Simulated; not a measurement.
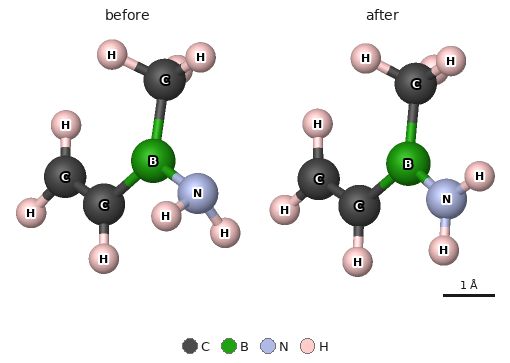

The structure of C₃H₈BN (coarse preliminary run) before (left) and after (right) a relaxation, at one scale.

The picture is a ball-and-stick view, seen from a free direction.

The start comes from a force field.

All numbers below come from RKS PBE-D4/def2-SVP.

The input:
```yaml
crystal:
  periodic: [false, false, false]
  atoms:
    - {symbol: C, position_ang: [-1.957100, 0.157700, 0.200000]}
    - {symbol: C, position_ang: [-0.958900, 0.392200, -0.615600]}
    - {symbol: B, position_ang: [0.485100, 0.006900, -0.222100]}
    - {symbol: C, position_ang: [0.920300, -0.640100, 1.201800]}
    - {symbol: N, position_ang: [1.658200, 0.253300, -1.204400]}
    - {symbol: H, position_ang: [-2.997800, 0.506200, -0.145800]}
    - {symbol: H, position_ang: [-1.872200, -0.235200, 1.178600]}
    - {symbol: H, position_ang: [-1.076100, 0.856000, -1.599000]}
    - {symbol: H, position_ang: [1.939600, -0.828100, 1.329800]}
    - {symbol: H, position_ang: [0.301000, -1.609300, 1.330800]}
    - {symbol: H, position_ang: [0.529300, 0.040400, 2.038700]}
    - {symbol: H, position_ang: [1.446900, -0.242400, -2.052100]}
    - {symbol: H, position_ang: [1.602000, 1.307600, -1.425700]}
basis:
  gaussian: {orbitals: def2-SVP}
hamiltonian: {xc: pbe, dispersion: d4}
relax: {f_tol: 0.03, max_steps: 200}
```

Run as
```bash
dft run in.yaml --threads 4 --pin off --events-out ev --progress --plain --max-ram 10444MiB
```

**What changed between the two?**

The largest move after the best rigid fit is that of H12, 1.40 Å. Largest moves by element: H 1.40 Å, N 0.22 Å, C 0.14 Å, B 0.06 Å. Near-neighbour distances that change, for instance: B3–N5 1.550 → 1.410 Å, C4–H9 1.044 → 1.110 Å, N5–H13 1.079 → 1.021 Å, C1–H6 1.151 → 1.104 Å. Bond angles that change, for instance: B3–N5–H13 104.2° → 123.2°, B3–N5–H12 107.3° → 123.4°, C1–C2–H8 123.6° → 116.7°. After 13 geometry steps the energy has fallen by 163.0 kJ/mol. Largest force component: 4.2 eV/Å at the start, 0.028 eV/Å at the end. Cost: 17 s on 4 threads of Arm Neoverse V1, on a shared host.
